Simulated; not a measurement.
# VMo2 in the C11b ordering: electron–phonon coupling and resistivity, part 2 of 5

Each step names its level of theory.

So far. Step 2 (Relaxing cell and atoms): The largest force is now 4.4e-5 eV/Å and the largest stress component 0.0063 GPa. Step 3 (Relaxing tightly for phonons): The largest force is now 6.0e-5 eV/Å and the largest stress component 1.7e-4 GPa, small enough for phonons.

The structure was built from a prototype and need not be the compound's stable phase.

## 4. Lattice stability: q 2×2×2, k 6×6×6

Level of this step: DFT PBE, scalar-relativistic, plane waves, PAW.

Before any scattering is computed, the phonons show whether the structure is a minimum.

input.yaml reads:

```yaml
crystal:
  lattice:
    - [3.1035034862, 0.0, 1.6643e-06]
    - [0.0, 3.1035034862, 1.6643e-06]
    - [1.5517492495, 1.5517492495, 4.6497902327]
  atoms:
    - { symbol: V, position: [0.0, 0.0, 0.0] }
    - { symbol: Mo, position: [0.6654213745, 0.6654213745, 0.669157251] }
    - { symbol: Mo, position: [0.3345786255, 0.3345786255, 0.330842749] }
kpoints:
  mp_grid: { grid: [6, 6, 6] }
hamiltonian:
  xc: pbe
scf:
  occupations: { method: methfessel_paxton, width: 0.2 }
output:
  eigenvalues: true
phonons:
  method: dfpt
  qmesh: [2, 2, 2]
  temperatures: { t_max: 1000, t_step: 50 }
  qpath:
    path:
      - [[0.0, 0.0, 0.0], [0.5, 0.5, 0.5], [0.5, 0.5, 0.75], [0.5, 0.0, 0.5], [0.0, 0.0, 0.0], [0.0, 0.0, 0.5], [0.44431374, 0.0, 0.72215687]]
      - [[0.55568626, 0.0, 0.27784313], [0.0, 0.0, 0.0]]
      - [[0.5, 0.5, 0.5], [0.55568626, 0.44431374, 0.5]]
      - [[0.44431374, 0.44431374, 0.94431374], [0.0, 0.0, 0.5]]
    npoints: 10
```

On the command line:

```sh
> dft run input.yaml --threads 4 --pin off --max-ram 8192MiB --backend cpu --events-out ev --progress --plain --runs-dir out
```

Numbers of over 12 decimals in the logs are rounded to 6 here.

What it wrote:

```text
[...]
Crystal: 3 atoms, lattice volume = 44.786 Å³
Basis set: ecut = 420 eV, 891 PW (Γ), exchange–correlation on 72×72×72 points (8 copies of the dense FFT grid, shifted against one another)
Bands: 25, of which v1, the nominal top of the filled ones, is band 21 counted from 1 (20 counted from 0)
Symmetry: 16 space group operations
k-points: 30 of 216
[...]
SCF iter   1: F=—  HF=-12824.801718 eV  |F-HF|=—  |Δ(HF+E_count)|=         —  Δρ=3.88e-3  dr2=4.37e-3  ethr=1.77e-3  ⟨swp⟩=4.7  Hψ=5662  notcnv=0
automatic band count: the SCF goes on with 29 bands, as 25 were too few: they end inside the smearing window of the response
[...]
SCF iter   2: F=—  HF=-12824.803877 eV  |F-HF|=—  |Δ(HF+E_count)|=   2.16e-3  S|Δr|=    0.00e0  Δρ=2.29e-3  dr2=1.91e-3  ethr=1.07e-5  ⟨swp⟩=2.0  Hψ=1348  notcnv=0
[...]
SCF iter   9: F=-12824.803866 eV  HF=-12824.803866 eV  |F-HF|=0.00e0  |Δ(HF+E_count)|=  3.64e-12  S|Δr|=    0.00e0  Δρ=3.35e-8  dr2=4.81e-13  ethr=1.00e-12  ⟨swp⟩=7.9  Hψ=3453  notcnv=0
SCF 1 converged in 9 iterations: F = -12824.803866 eV  dr2 = 4.81e-13
[...]
phonons: the bands overlap, so this run is a metal and interpolates without the dipole-dipole term. If the crystal is really an insulator or semiconductor, its LO-TO splitting is missing
NSCF: frozen V_eff on 30 k-points
[...]
DFPT response loops at q = (0, 0, 0) (fractional): preconditioner auto → Kerker (q_TF=auto, 2.688 Å⁻¹) (partly filled bands, converged f_vac=0.000); β = 1.00, the filter's whole step (`scf.mixing.beta` (0.50) is not read by the response loops under this deck's `scf.mixing.preconditioner`; to damp them name `kerker` or `kerker_dos`, under which they read `scf.mixing.beta`, and type it under 1.00, their step now; both keys bind the ground state too); Broyden in place of MSR1
[...]
SCF converged after 9 iterations
Stability not checked: this state was not tested for a lower state beside it, because cold or Methfessel-Paxton smearing, or corrected tetrahedra, fill the levels in a way that the test cannot read (fill_not_monotonic; see scf.lower_state_search)
Free energy (F): -12824.803866 eV
[...]
Internal energy: -12824.803132 eV  (E = F + TS)
E sigma→0 (E₀):  -12824.803682 eV
Entropy (-TS):   -0.000734 eV (-0.245 meV/atom)
Fermi energy:    19.419390 eV
[...]
--- Band table (eV; the first three rows and the last of 30) ---
  k-point 0: bands = [... 17 lower, 18.9067, 18.9067, 18.9321, 20.7067, 20.7067, 20.7132, 20.7132, 21.5338, ... 4 higher]
  k-point 1: bands = [... 17 lower, 18.8572, 18.8572, 19.0412, 19.9030, 19.9030, 21.2639, 21.2745, 21.6274, ... 4 higher]
  k-point 2: bands = [... 17 lower, 18.7443, 18.7443, 19.3609, 19.4413, 19.4413, 20.5091, 20.5404, 21.8499, ... 4 higher]
  k-point 29: bands = [... 17 lower, 17.7513, 17.9354, 19.6619, 20.6747, 21.4886, 21.6213, 21.7924, 22.4331, ... 4 higher]
--- Phonons (Γ-DFPT): 4 representative perturbations + reference (Σ response iterations 13) ---
  ASR residual: 1.586e-5 → 0.000e0 eV/Å²; symmetrization residual: 1.070e-5 eV/Å²
  ASR residual per site (eV/Å²): 1.32e-5 1.59e-5 1.59e-5
  Γ frequencies (cm⁻¹): 0.00 0.00 0.00 198.62 198.62 211.33 211.33 265.73 300.30
--- Phonons (arbitrary-q DFPT): 4 irreducible q on the 2×2×2 mesh ---
  q = [0.0000, 0.0000, 0.0000] (star 1, of the zone-centre solve; hermiticity 7.20e-7, symmetrization 3.18e-7): -0.00 -0.00 0.00 198.62 198.62 211.33 211.33 265.73 300.30
  q = [0.0000, 0.0000, -0.5000] (star 1, 4 solved perturbations in 272 linear systems a pass and spin channel, the states on 112 of 216 k-point pairs; hermiticity 2.28e-5, symmetrization 2.09e-5): 95.47 95.47 124.64 124.64 201.64 227.05 273.24 273.24 283.53
[...]
sum rule: each row above includes the acoustic sum rule's correction from the zone centre's row sums; it moved no ω² by more than (0.26 cm⁻¹)²
  mesh force constants: q→R imaginary residual 1.27e-17; ASR residual 1.586e-5 → 0.000e0 eV/Å²; symmetrization residual 1.954e-14 eV/Å²
  interpolated dispersion: 94 rows × 9 modes
  density of states and harmonic sums: on the 22×22×14 q-mesh, interpolated from the force constants of a 2×2×2 supercell (no non-analytic term)
  largest difference from the sums on the solved wave vectors: F 6.35e-2 eV, S 9.58e-5 and C_V 3.23e-5 eV/K
  zero-point energy: 0.117859 eV/cell   skipped modes (ω ≤ 0): 3   left out of the sums: 4.92e-5 of the cell's modes: C_V's classical limit lies that fraction below 3 k_B per atom; for a crystal, a wire or a layer, F and S can be off by more, and a phonons.interpolated_qmesh denser along its periods is the remedy for the sampling
```

Run time: 36 s. Hardware: 4 threads of Intel Xeon 6975P-C (Granite Rapids), shared host; peak memory 0.87 GiB; 2.2 min of CPU time.

This step gave:

```
zero point energy                                                              : 0.1179 eV/cell
share of imaginary modes in the plain interpolation between solved wavevectors : 0
highest frequency, solved or plainly interpolated                              : 300.3 cm⁻¹
Debye temperature (second moment)                                              : 403 K
```

Solved on the 2×2×2 mesh alone; all other wavevectors are interpolated. Phonon branches along the path, in cm⁻¹:

```
     point  branch 1  branch 2  branch 3  branch 4  branch 5  branch 6  branch 7  branch 8  branch 9
         Γ         0         0         0       199       199       211       211       266       300
         X       183       208       210       213       231       250       256       262       267
         P       189       205       209       209       239       239       258       265       265
         N       156       163       166       192       209       219       259       270       289
         Γ         0         0         0       199       199       211       211       266       300
         M        96        96       125       125       202       227       273       273       284
         S       164       168       174       192       202       218       256       263       294
jump to S0       164       168       174       192       202       218       256       263       294
         Γ         0         0         0       199       199       211       211       266       300
 jump to X       183       208       210       213       231       250       256       262       267
         R       184       206       207       215       229       245       258       261       267
 jump to G       184       206       207       215       229       245       258       261       267
         M        96        96       125       125       202       227       273       273       284
```

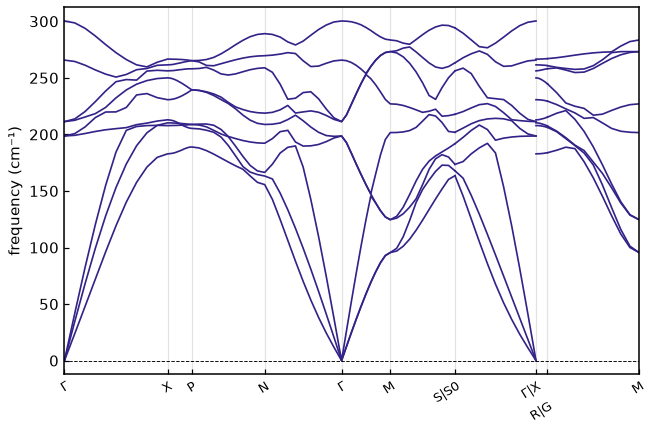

Phonon branches along the path.

Lowest modes at the softest wavevector of the mesh. The modes at q = (0.000, 0.000, 0.500) (shares of kinetic energy by element, %):

```
mode  frequency (cm⁻¹)  V %  Mo %
   1              95.5    0   100
   2              95.5    0   100
   3             124.6   49    51
   4             124.6   49    51
   5             201.6    0   100
   6             227.0    6    94
```

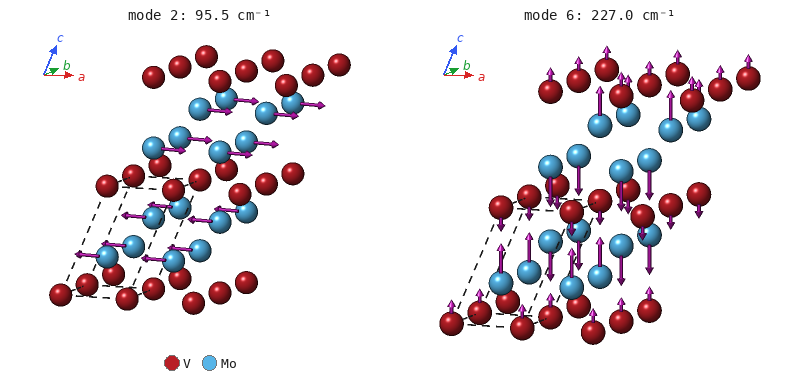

Displacement patterns of modes 2 and 6 at q = (0.000, 0.000, 0.500); arrows are exaggerated. 2×2×2 cells are drawn. The axes are those of the cell as run, not the conventional ones. Some periodic images of atoms are drawn too.

Among the solved wavevectors the lowest mode, translations apart, is 95.5 cm⁻¹, so these are real on this k mesh.

## 5. Coupling and resistivity: q 2×2×2, k 6×6×6, scattering 8×8×8

A first run on coarse meshes.

input.yaml: that of step 4 with these lines changed.

```diff
@@ -28 +28,5 @@
     npoints: 10
+  electrical_resistivity:
+    mesh: [8, 8, 8]
+    temperatures: [20.0, 50.0, 77.0, 100.0, 150.0, 200.0, 300.0, 400.0, 600.0, 800.0]
+  electron_occupations: "off"
```

What it wrote:

```text
[...]
Crystal: 3 atoms, lattice volume = 44.786 Å³
Basis set: ecut = 420 eV, 891 PW (Γ), exchange–correlation on 72×72×72 points (8 copies of the dense FFT grid, shifted against one another)
Bands: 25, of which v1, the nominal top of the filled ones, is band 21 counted from 1 (20 counted from 0)
Symmetry: 16 space group operations
k-points: 30 of 216
[...]
SCF iter   1: F=—  HF=-12824.801718 eV  |F-HF|=—  |Δ(HF+E_count)|=         —  Δρ=3.88e-3  dr2=4.37e-3  ethr=1.77e-3  ⟨swp⟩=4.7  Hψ=5662  notcnv=0
[...]
SCF iter   9: F=-12824.803866 eV  HF=-12824.803866 eV  |F-HF|=0.00e0  |Δ(HF+E_count)|=  3.64e-12  S|Δr|=    0.00e0  Δρ=3.35e-8  dr2=4.81e-13  ethr=1.00e-12  ⟨swp⟩=7.9  Hψ=3453  notcnv=0
SCF 1 converged in 9 iterations: F = -12824.803866 eV  dr2 = 4.81e-13
[...]
Bands: 29, of which v1, the nominal top of the filled ones, is band 21 counted from 1 (20 counted from 0)
SCF iter   1: F=—  HF=-12824.801718 eV  |F-HF|=—  |Δ(HF+E_count)|=         —  Δρ=3.88e-3  dr2=4.37e-3  ethr=1.77e-3  ⟨swp⟩=4.7  Hψ=3049  notcnv=0
[...]
SCF iter   9: F=-12824.803866 eV  HF=-12824.803866 eV  |F-HF|=1.82e-12  |Δ(HF+E_count)|=  3.64e-12  S|Δr|=    0.00e0  Δρ=3.36e-8  dr2=4.92e-13  ethr=1.00e-12  ⟨swp⟩=2.0  Hψ=1606  notcnv=0
SCF 2 converged in 9 iterations: F = -12824.803866 eV  dr2 = 4.92e-13
[...]
SCF converged after 9 iterations
[...]
Free energy (F): -12824.803866 eV
[...]
Internal energy: -12824.803132 eV  (E = F + TS)
E sigma→0 (E₀):  -12824.803682 eV
Entropy (-TS):   -0.000734 eV (-0.245 meV/atom)
Fermi energy:    19.419390 eV
[...]
--- Band table (eV; the first three rows and the last of 30) ---
  k-point 0: bands = [... 17 lower, 18.9067, 18.9067, 18.9321, 20.7067, 20.7067, 20.7132, 20.7132, 21.5338, ... 4 higher]
  k-point 1: bands = [... 17 lower, 18.8572, 18.8572, 19.0412, 19.9030, 19.9030, 21.2639, 21.2745, 21.6274, ... 4 higher]
  k-point 2: bands = [... 17 lower, 18.7443, 18.7443, 19.3609, 19.4413, 19.4413, 20.5091, 20.5404, 21.8499, ... 4 higher]
  k-point 29: bands = [... 17 lower, 17.7513, 17.9354, 19.6619, 20.6747, 21.4886, 21.6213, 21.7924, 22.4331, ... 4 higher]
[...]
ASR residual: 1.076e-5 → 0.000e0 eV/Å²; symmetrization residual: 6.196e-7 eV/Å²
  ASR residual per site (eV/Å²): 1.08e-5 3.57e-6 3.57e-6
  Γ frequencies (cm⁻¹): 0.00 0.00 0.00 198.62 198.62 211.33 211.33 265.73 300.30
--- Phonons (arbitrary-q DFPT): 4 irreducible q on the 2×2×2 mesh ---
[...]
interpolated dispersion: 94 rows × 9 modes
[...]
--- Electrical resistivity: potentials and phonons of a 2×2×2 supercell ---
  scattering by harmonic phonons alone, with no dipole-dipole term; scattering by other electrons, impurities, surfaces and spin disorder is left out, and so is spin–orbit coupling
  the resistivity is that of a variational response, whose dependence on the energy is improved iteratively
  at the Fermi level of each mesh (of a tensor a third of its trace):
           mesh   spin    states/(eV spin)  plasma energy (eV)         λ      λ_tr    ħω_log (meV)
          8×8×8                     0.7981              7.1719    0.2422    0.2415          24.199
          4×4×4                     0.8378              5.4842    0.2520    0.2590          25.167
  resistivity on the deck's mesh, µΩ·cm:
     T (K)       trace/3  mesh converged            xx            yy            zz    lowest order   relaxation time
     20.00     1.1311e-3              no     1.1113e-3     1.1113e-3     1.1709e-3       4.2843e-3         2.1229e-3
     50.00     7.9356e-2              no     7.9935e-2     7.9936e-2     7.8196e-2       1.2958e-1         8.9887e-2
     77.00     3.8167e-1              no     3.7972e-1     3.7972e-1     3.8559e-1       5.0030e-1         4.1003e-1
    100.00     7.9420e-1              no     7.8490e-1     7.8490e-1     8.1280e-1       9.4756e-1         8.4205e-1
    150.00      1.8715e0              no      1.8369e0      1.8369e0      1.9409e0        2.0399e0          1.9639e0
    200.00      2.9601e0              no      2.8970e0      2.8970e0      3.0863e0        3.1366e0          3.0953e0
    300.00      5.0251e0              no      4.9066e0      4.9066e0      5.2620e0        5.2516e0          5.2421e0
    400.00      7.0085e0              no      6.8370e0      6.8371e0      7.3515e0        7.3055e0          7.3055e0
    600.00      1.0913e1              no      1.0637e1      1.0637e1      1.1465e1        1.1366e1          1.1371e1
    800.00      1.4839e1              no      1.4453e1      1.4453e1      1.5609e1        1.5463e1          1.5464e1
  mean free path at 20 K (of a tensor a third of its trace): 162253 nm by what each carries, 66383 by the Fermi surface alone
  Hall coefficient in a weak field at 20 K (a third of the trace): 2.620e-10 m³/C (how far it moves between the two finest meshes is not known); by each state's relaxation time: 1.401e-10 m³/C; by a constant relaxation time: 1.894e-10 m³/C
[...]
the resistivity times a path that all electrons share, by the Fermi surface of the deck's mesh alone (a third of the trace): 7.506e-16 Ω·m²
  not converged in the mesh (λ; λ_tr; the resistivity at 20 K by 62.04 %; the resistivity at 50 K by 40.18 %; the resistivity at 77 K by 70.35 %; the resistivity at 100 K by 82.69 %; the resistivity at 150 K by 94.65 %; the resistivity at 200 K by 98.89 %; the resistivity at 300 K by 101.58 %; the resistivity at 400 K by 102.68 %; the resistivity at 600 K by 105.04 %; the resistivity at 800 K by 107.18 %): between ne [...]
  vibrations of 8 cells: unjudged by the run; compare a larger repeat
  the changes of the potential over all sites missed a rigid shift's by 0.00 % (the site terms' by 0.01 %)
  between the force constants' wavevectors the phonons are obtained by Fourier interpolation alone: phonons.electron_occupations is off
```

It took 75 s on 4 threads; peak memory 0.87 GiB.

This step gave:

| Quantity | Value |
| --- | --- |
| resistivity at 300 K | 5.025 μΩ cm, mean of the axes |
| coupling constant λ | 0.2422 |
| density of states at the Fermi level | 0.7981 states/eV a spin and cell |
| log mean phonon energy ħω_log | 24.2 meV |
| transport coupling constant λ_tr | 0.2419, 0.2419, 0.2408 (xx, yy, zz) |
| Drude plasma energy | 7.27, 7.27, 6.972 eV (xx, yy, zz) |
| resistivity times mean free path | 7.446, 7.446, 7.628 × 10⁻¹⁶ Ω m² (xx, yy, zz) |
| second-moment phonon energy ħω₂ | 26.58 meV, from the broadened α²F curve |

The Eliashberg function α²F has structure finer than the step of the table below, so its rows give means over 2 meV, whole bins alone (the curve runs from 0.145 to 37.1 meV). Peaks (meV: height): α²F 25.5: 0.256, 27.8: 0.254, 29.5: 0.184, 32.4: 0.388, 33.0: 0.396; α²F tr 25.5: 0.276, 27.8: 0.272, 33.0: 0.426.

Table of Eliashberg function α²F by phonon energy; means over each step:

```
phonon energy (meV)      α²F   α²F tr
                  2   1.2e-4   4.0e-5
                  4  0.00118   5.0e-4
                  6  0.00321  0.00175
                  8  0.00555  0.00441
                 10  0.00895  0.00907
                 12   0.0156   0.0169
                 14   0.0216   0.0231
                 16   0.0282   0.0278
                 18   0.0457   0.0417
                 20   0.0699   0.0633
                 22    0.114    0.108
                 24    0.151    0.147
                 26    0.193    0.187
                 28    0.209    0.215
                 30    0.151    0.155
                 32    0.245    0.260
                 34    0.210    0.233
                 36   0.0816   0.0797
```

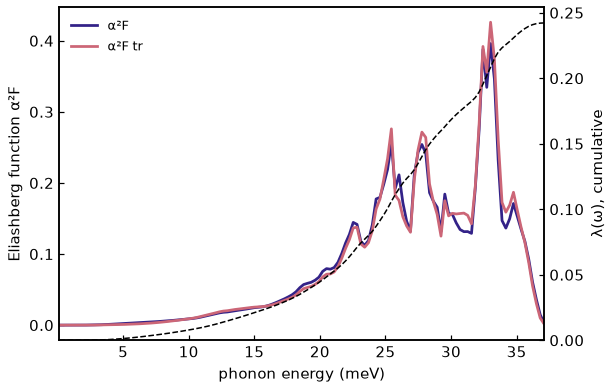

Eliashberg function α²F against phonon energy. The dashed line is the running λ.

Resistivity, by row:

```
T (K)  ρ_xx (μΩ cm)      ρ_yy      ρ_zz  ρ by Ziman's lowest order, mean  ρ by relaxation times, mean  within 2 % of the coarser mesh
   20      0.001111  0.001111  0.001171                         0.004284                     0.002123                              no
   50       0.07994   0.07994    0.0782                           0.1296                      0.08989                              no
   77        0.3797    0.3797    0.3856                           0.5003                         0.41                              no
  100        0.7849    0.7849    0.8128                           0.9476                        0.842                              no
  150         1.837     1.837     1.941                             2.04                        1.964                              no
  200         2.897     2.897     3.086                            3.137                        3.095                              no
  300         4.907     4.907     5.262                            5.252                        5.242                              no
  400         6.837     6.837     7.352                            7.306                        7.305                              no
  600         10.64     10.64     11.47                            11.37                        11.37                              no
  800         14.45     14.45     15.61                            15.46                        15.46                              no
```

By its own test the run is not converged in the mesh. λ = 0.242 and 5.03 μΩ cm at 300 K. The run's own test puts 102 % between its two finest meshes on the component of the resistivity at 300 K that moves most, so it is not converged.

(Continued in part 3 of 5.)

[Logs are printed without paths, hosts, clocks, repeated set-up lines and the standing remarks that a program may print on its own settings, such as how far it seeks lower states.]

[Hosts, paths, dates, database ids (printed as entryN), source tags and the programs' standing remarks are cut or masked in the printed files.]
